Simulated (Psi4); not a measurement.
**C2H5O− (ethanolate) at B3LYP/def2-SVPD**

What is the vertical ionisation energy of C2H5O− (ethanolate) at B3LYP/def2-SVPD? 

The results are computed with Psi4 1.11.

2 further runs of the same task are left out: 2 set aside as unsound or not needed. Runs told in other sessions of the task aren't counted.

**1. The structure to begin with**

C2H5O−: 8 atoms, total charge -1, spin state singlet. As SMILES, `CC[O-]`. The coordinates come from a PBE0-D4/def2-TZVPD relaxation.

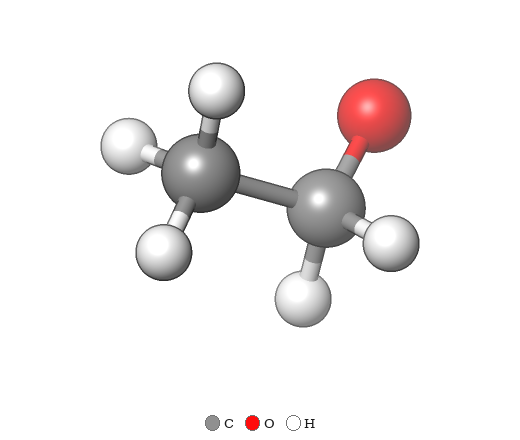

The structure, seen from a chosen angle (carbon grey, oxygen red, hydrogen white).

**2. A single-point energy at B3LYP/def2-SVPD**

c2h5o.py

```python
import psi4

psi4.set_memory(2200000000)
psi4.set_num_threads(1)
psi4.core.set_output_file('psi4.out', False)

mol = psi4.geometry("""
-1 1
C     -0.83276451     1.08865232    -0.48756824
C      0.86094033    -1.08428706     0.49501376
O      3.20584478    -0.39848655     1.04549098
H     -2.76610551     0.44289511    -0.92371703
H      0.00642507     1.90240619    -2.19924437
H     -0.93104916     2.59026650     0.93787108
H      0.69819711    -2.61536206    -1.00595791
H     -0.24146920    -1.92612225     2.13807393
units au
symmetry c1
no_reorient
no_com
""")

psi4.set_options({
    'reference': 'rks',
    'puream': True,
    'e_convergence': 1e-09,
    'd_convergence': 1e-08,
    'scf_type': 'pk',
    'dft_radial_points': 99,
    'dft_spherical_points': 590,
})

e, wfn = psi4.energy("b3lyp/def2-SVPD", return_wfn=True)
psi4.oeprop(wfn, "WIBERG_LOWDIN_INDICES", "MULLIKEN_CHARGES", "LOWDIN_CHARGES")
print('E =', round(e, 9))
for k, v in sorted(psi4.core.scalar_variables().items()):
    print(f'{k:45s} {v:18.10f}')
```

Launch:

```
python c2h5o.py
```

psi4.out:

```text
[...]
  Running in c1 symmetry.
[...]
  Nuclear repulsion =   74.411617366129448
[...]
  Multiplicity = 1
[...]
  Nalpha       = 13
  Nbeta        = 13
[...]
    Number of basis functions: 103
[...]
   @RKS iter   1:  -153.80845068964072   -9.16645e-02   9.65746e-03 DIIS/ADIIS
[...]
   @RKS iter  12:  -154.32968664299108   -1.71383e-11   5.53690e-09 DIIS
[...]
    Orbital Energies [Eh]
    ---------------------
    Doubly Occupied:
       1A    -18.817815     2A    -10.007657     3A     -9.986285
       4A     -0.694018     5A     -0.515987     6A     -0.363471
       7A     -0.246192     8A     -0.227420     9A     -0.174412
      10A     -0.155533    11A     -0.129483    12A      0.019501
      13A      0.022645
[...]
  @RKS Final Energy:  -154.32968664299108
   => Energetics <=
    Nuclear Repulsion Energy =             74.4116173661294482
    One-Electron Energy =                -362.4432751243757593
    Two-Electron Energy =                 151.0771803602354169
    DFT Exchange-Correlation Energy =     -17.3752092449801872
    Empirical Dispersion Energy =           0.0000000000000000
    VV10 Nonlocal Energy =                  0.0000000000000000
    Total Energy =                       -154.3296866429910779
[...]
 Multipole Moments:
 ------------------------------------------------------------------------------------
     Multipole            Electronic (a.u.)      Nuclear  (a.u.)        Total (a.u.)
 ------------------------------------------------------------------------------------
 L = 1.  Multiply by 2.5417464519 to convert [e a0] to [Debye]
 Dipole X            :        -24.9474168           22.5818115           -2.3656054
 Dipole Y            :          3.1163996           -2.7676174            0.3487822
 Dipole Z            :         -8.1391060            7.3556267           -0.7834794
 Magnitude           :                                                    2.5162626
[...]
  Mulliken Charges: (a.u.)
   Center  Symbol    Alpha    Beta     Spin     Total
       1     C     2.87491  2.87491  0.00000  0.25019
       2     C     2.92218  2.92218  0.00000  0.15563
       3     O     4.40016  4.40016  0.00000 -0.80032
       4     H     0.53125  0.53125  0.00000 -0.06251
       5     H     0.55438  0.55438  0.00000 -0.10876
       6     H     0.55436  0.55436  0.00000 -0.10872
       7     H     0.58138  0.58138  0.00000 -0.16276
       8     H     0.58138  0.58138  0.00000 -0.16275
   Total alpha = 13.00000, Total beta = 13.00000, Total charge = -1.00000
[...]
```

Standard output:

```text
E = -154.329686643
CURRENT ENERGY                                   -154.3296866430
CURRENT REFERENCE ENERGY                         -154.3296866430
DD SOLVATION ENERGY                                 0.0000000000
DFT FUNCTIONAL TOTAL ENERGY                      -154.3296866430
DFT TOTAL ENERGY                                 -154.3296866430
DFT VV10 ENERGY                                     0.0000000000
DFT XC ENERGY                                     -17.3752092450
GRID ELECTRONS ALPHA                               13.0000002715
GRID ELECTRONS BETA                                13.0000002715
GRID ELECTRONS TOTAL                               26.0000005430
NUCLEAR REPULSION ENERGY                           74.4116173661
ONE-ELECTRON ENERGY                              -362.4432751244
PCM POLARIZATION ENERGY                             0.0000000000
PE ENERGY                                           0.0000000000
SCF ITERATION ENERGY                             -154.3296866430
SCF ITERATIONS                                     12.0000000000
SCF TOTAL ENERGY                                 -154.3296866430
TWO-ELECTRON ENERGY                               151.0771803602
XC GRID RADIAL POINTS                              99.0000000000
XC GRID SPHERICAL POINTS                          590.0000000000
XC GRID TOTAL POINTS                           445806.0000000000
```

Run time: 28 s. Hardware: 1 thread of AMD EPYC 7R43 (Zen 3), shared host; peak memory 1.1 GiB.

**3. Doublet neutral C2H5O: energy and gradient at UB3LYP/def2-SVPD**

calc.inp

```
memory 2200 mb

molecule system {
  0 2
  C     -0.440680     0.576090    -0.258010
  C      0.455590    -0.573780     0.261950
  O      1.696460    -0.210870     0.553250
  H     -1.463760     0.234370    -0.488810
  H      0.003400     1.006710    -1.163790
  H     -0.492690     1.370710     0.496300
  H      0.369470    -1.383990    -0.532330
  H     -0.127780    -1.019260     1.131420
  symmetry c1
  no_reorient
  no_com
}

set {
  reference uks
  puream true
  e_convergence 1e-09
  d_convergence 1e-08
  scf_type pk
  dft_radial_points 99
  dft_spherical_points 590
  maxiter 100
}

result, w = gradient("b3lyp/def2-SVPD", return_wfn=True)
print_variables()
```

Launch:

```
psi4 -i calc.inp -o calc.out -n 1
```

calc.out:

```text
[...]
  Running in c1 symmetry.
[...]
  Nuclear repulsion =   74.411617335371673
[...]
  Multiplicity = 2
[...]
  Nalpha       = 13
  Nbeta        = 12
[...]
    Number of basis functions: 103
[...]
   @UKS iter   1:  -154.00234598702053   -2.85560e-01   6.76303e-03 ADIIS/DIIS
[...]
   @UKS iter  13:  -154.26331317451042   -3.18323e-12   3.78936e-09 DIIS
[...]
   @S^2 Observed:                7.546962664E-01
[...]
    Orbital Energies [Eh]
    ---------------------
    Alpha Occupied:
       1A    -19.192659     2A    -10.259888     3A    -10.186554
       4A     -1.040982     5A     -0.742422     6A     -0.612756
       7A     -0.507750     8A     -0.476626     9A     -0.435235
      10A     -0.398282    11A     -0.391641    12A     -0.329621
      13A     -0.290881
    Alpha Virtual:
      14A      0.014157    15A      0.046764    16A      0.063916
      17A      0.076633    18A      0.099518    19A      0.110755
      20A      0.112753    21A      0.134431    22A      0.140288
      23A      0.155993    24A      0.166211    25A      0.177460
[...]
  @UKS Final Energy:  -154.26331317451042
   => Energetics <=
    Nuclear Repulsion Energy =             74.4116173353716732
    One-Electron Energy =                -355.8180349240122951
    Two-Electron Energy =                 144.2924085078947769
    DFT Exchange-Correlation Energy =     -17.1493040937645596
    Empirical Dispersion Energy =           0.0000000000000000
    VV10 Nonlocal Energy =                  0.0000000000000000
    Total Energy =                       -154.2633131745104151
  UHF NO Occupations:
  HONO-2 :   11  A 1.9994993
  HONO-1 :   12  A 1.9986980
[...]
 Multipole Moments:
 ------------------------------------------------------------------------------------
     Multipole            Electronic (a.u.)      Nuclear  (a.u.)        Total (a.u.)
 ------------------------------------------------------------------------------------
 L = 1.  Multiply by 2.5417464519 to convert [e a0] to [Debye]
 Dipole X            :        -23.3725605           22.5818115           -0.7907490
 Dipole Y            :          2.5209303           -2.7676173           -0.2466870
 Dipole Z            :         -7.5378852            7.3556267           -0.1822585
 Magnitude           :                                                    0.8481489
[...]
  -Total Gradient:
     Atom            X                  Y                   Z
    ------   -----------------  -----------------  -----------------
       1       -0.003975782000    -0.001219399164    -0.000929504911
       2        0.049886345468    -0.008713662195     0.016817695641
       3       -0.014630005243     0.009204971709    -0.006390299282
       4       -0.002043976247     0.000650642561    -0.000752969436
       5        0.000607555732    -0.000814931379     0.002243421046
       6        0.001596530999    -0.001534213113    -0.001061924127
       7       -0.013343199173    -0.000523304071    -0.012907477482
       8       -0.018092394248     0.002957502897     0.002980907634
[...]
```

Wall time 60 s (1 thread of AMD EPYC 7R43 (Zen 3), shared host); peak memory 1.1 GiB.

**4. What came out**

Level: B3LYP/def2-SVPD.

```
                                                             quantity          value
                                         singlet C2H5O−: total energy  -154.32969 Eh
                                          singlet C2H5O−: HOMO energy        0.62 eV
                                          singlet C2H5O−: LUMO energy        4.78 eV
singlet C2H5O−: HOMO–LUMO gap (to an unbound level, set by the basis)        4.17 eV
                                  doublet neutral C2H5O: total energy  -154.26331 Eh
                                 doublet neutral C2H5O: dipole moment         2.16 D
            doublet neutral C2H5O: HOMO energy (highest over α and β)       -7.42 eV
             doublet neutral C2H5O: LUMO energy (lowest over α and β)       -4.41 eV
                                          doublet neutral C2H5O: ⟨S²⟩          0.755
                      doublet neutral C2H5O: largest force on an atom     2.744 eV/Å
                  vertical detachment energy (to the doublet neutral)       1.806 eV
```

In words: The vertical ionisation energy comes to 1.81 eV (42 kcal/mol). The negative HOMO energy of the first species, -0.62 eV, lies 2.42 eV below that difference. With no_com the log's rotational constants are taken about the origin, not the centre of mass, so they aren't the molecule's. Mulliken charges (singlet C2H5O−) run from -0.80 on O3 to +0.25 on C1; in a basis this large or diffuse they mean little. The HOMO (singlet C2H5O−) lies at positive energy, 0.62 eV, from the functional's self-interaction, a short basis or an electron that isn't bound; only total energies against the neutral tell.
